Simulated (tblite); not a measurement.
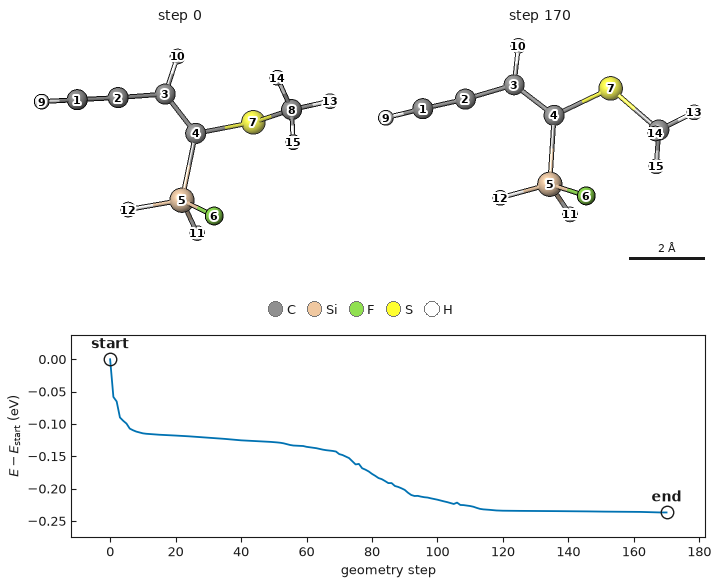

First and last geometry of a relaxation of C₅H₇FSSi, with the history of the run. The picture is a ball-and-stick view, seen face on.

These are results of GFN2-xTB geometry optimisation, gas phase (tblite), not measurements. 

**What do the curves and the structures tell?**

It converged. H14 moves most after the best rigid fit: 1.59 Å. By element the largest moves are H 1.59 Å, S 1.07 Å, F 0.72 Å, C 0.64 Å, Si 0.62 Å. Some distances before and after: Si5–H12 1.485 → 1.448 Å, C4–Si5 1.856 → 1.888 Å, Si5–H11 1.488 → 1.458 Å, C8–H13 1.104 → 1.086 Å. Among the angles between lasting bonds that change: H11–Si5–H12 108.1° → 115.9°, Si5–C4–S7 114.8° → 121.3°, C4–S7–C8 99.6° → 104.1°. Among other motions, groups turn about C4–S7 by about 70°. The energy falls by 0.237 eV in 170 geometry steps. The run took 4.5 s on 1 thread of Intel(R) Xeon(R) Processor @ 2.50GHz (shared host).
